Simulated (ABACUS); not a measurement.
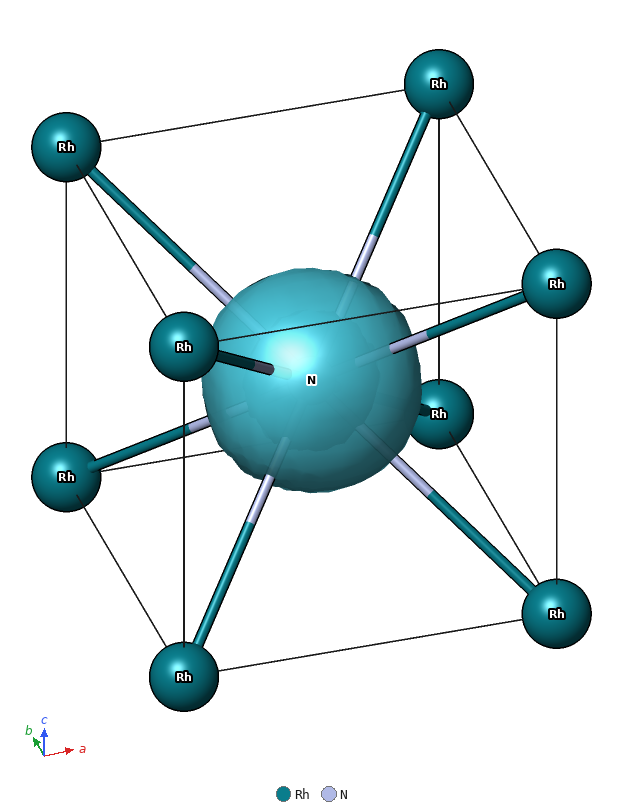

Figure 1: RhN. Isosurface of the electron localisation function at 0.75 (cyan), seen at an oblique angle. Only the valence region is drawn (cores and ρ < 0.01 e/Å³ removed). Sticks mark near contacts.

Space group Pm-3m; a generated structure, not necessarily the stable one; built by placing these elements on a known structure type; computed pressure about 44 GPa in this cell; spin-polarised.

Method: ABACUS Kohn-Sham DFT of a periodic cell, PBE, DFT+U, PseudoDojo NC SR 0.4.1 PBE standard in ABACUS.

```yaml
crystal:
  lattice:
    - [2.66640, 0.00000, 0.00000]
    - [0.00000, 2.66640, 0.00000]
    - [0.00000, 0.00000, 2.66640]
  atoms:
    - { symbol: Rh, position: [0.00000, 0.00000, 0.00000] }
    - { symbol: N, position: [0.50000, 0.50000, 0.50000] }
```

**What do the ELF domains correspond to?**

At this value the surface marks out one region wrapped around N (its valence shell), counted in one cell of 2 atoms. Regions shared between cells count once.

Values along the shortest contacts:
Rh–N (2.31 Å): the ELF peaks at about 0.85 in the valence shell of N, 0.6 Å from its nucleus, and is about 0.15 at the midpoint.

Cost: the PBE+U single point behind this (2 atoms in its input) took 4 min on 4 MPI ranks of Intel Xeon Platinum 8488C (Sapphire Rapids). Launch command: `OMP_NUM_THREADS=1 mpirun -np 4 abacus > log`. The host was shared with other jobs.
